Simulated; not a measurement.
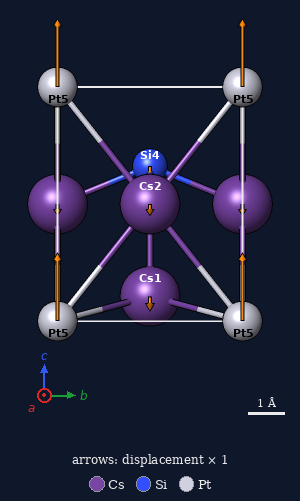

A relaxation of solid Cs$_{3}$SiPt (a generated structure, set up in P4mm) (coarse preliminary run). The starting structure is drawn; orange arrows show the displacements (the part carried along by the change of the cell is left out), at their true length.

Style: ball-and-stick. Shown: the cell of the calculation, along the a axis.

These are results of DFT PBE, scalar-relativistic, plane waves, PAW, not measurements.

The input:
```yaml
crystal:
  lattice:
    - [5.20928911, 0.0, 0.0]
    - [0.0, 5.20928911, 0.0]
    - [0.0, 0.0, 6.59159863]
  atoms:
    - { symbol: Cs, position: [0.5, 0.5, 0.1059] }
    - { symbol: Cs, position: [0.0, 0.5, 0.5] }
    - { symbol: Cs, position: [0.5, 0.0, 0.5] }
    - { symbol: Si, position: [0.5, 0.5, 0.662] }
    - { symbol: Pt, position: [0.0, 0.0, 0.0] }
basis:
  ecutwfc: 420
kpoints:
  mp_grid: { grid: [4, 4, 4] }
hamiltonian:
  xc: pbe
scf:
  occupations: { method: gaussian, width: 0.1 }
  lower_state_search: "off"
output:
  forces: true
  stress: true
  eigenvalues: true
relax:
  adjacent_minimum: "off"
  f_tol: 0.04
  max_steps: 70
  cell: { stress_tol: 0.4 }
```

Command:
```bash
dft run input.yaml --threads 1 --pin off --max-ram 2560MiB --backend cpu --events-out ev --progress --plain --runs-dir out
```

Atoms of which element are displaced furthest, and by how much?

Platinum: up to 1.94 Å, against 0.81 Å for silicon.

What did the optimiser do to the structure, and how much energy did it gain?

The largest move relative to the cell is that of Pt5, 1.94 Å along +c. By element the largest moves are Pt 1.94 Å, Si 0.81 Å, Cs 0.44 Å. The drawn cell changes as follows: a = b 5.209 → 6.322 Å (+21.4 %), c 6.592 → 7.740 Å (+17.4 %); the volume changes by +73.0 %. Near-neighbour distances that change, for instance: Cs2–Pt5 4.201 → 6.923 Å, Cs1–Pt5 3.749 → 4.736 Å, Cs1–Si4 2.926 → 3.807 Å, Cs2–Pt5 (another image) 4.201 → 3.535 Å. Near contacts open: Cs2–Pt5 (4.20 → 6.92 Å), Cs3–Pt5 (4.20 → 6.92 Å). Bond angles that change, for instance: Cs2–Pt5–Cs2 76.6° → 126.8°, Pt5–Cs3–Pt5 76.6° → 126.8°, Cs2–Si4–Cs2 135.4° → 152.0°. The space group stays P4mm (No. 99). Over 14 accepted moves (17 points after the start) the energy falls by 503 meV per atom. The largest force component goes from 0.28 to 0.0067 eV/Å. Pressure: 7.20 GPa at the start and −0.01 GPa at the end. The line search rejected the trial step at point 11 of the run, counted from 0. At 2 points the geometry stayed and the basis and grid were re-selected for the new cell (energy shift of 19.2 meV per atom at most each time). Cost: 3.3 min on 1 thread of Arm Neoverse V2, on a shared host, peak memory 0.52 GiB.
